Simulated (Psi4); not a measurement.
## How methods differ on CH5GaSe (SMILES C[Se][GaH2])

CH5GaSe has 8 atoms, charge 0, and is taken as a singlet. SMILES: `C[Se][GaH2]`. The shape was relaxed beforehand at PBE0/def2-TZVP.

Quantity: the dipole moment, in D. The values are calculated.

| level | kind | program | value (D) | CPU time |
| --- | --- | --- | --- | --- |
| PBE-D4/def2-TZVPP (density fitting) | GGA | Psi4 | 1.29 | 2.2 min |
| r2SCAN-D4/def2-TZVPP (density fitting) | meta-GGA | Psi4 | 1.39 | 4.7 min |
| B3LYP-D4/def2-TZVPP (density fitting) | global hybrid | Psi4 | 1.30 | 94 s |
| PBE0-D4/def2-TZVPP (density fitting) | global hybrid | Psi4 | 1.35 | 89 s |
| wB97M-V/def2-TZVPP (density fitting) | range-separated hybrid | Psi4 | 1.31 | 5.1 min |

All-electron rows without a relativistic Hamiltonian named are non-relativistic. The values span 1.29 to 1.39 D. Magnitudes only. CPU times are rough (shared hosts).

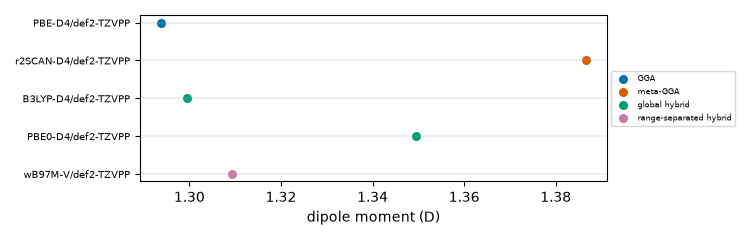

The values of the table, level by level.
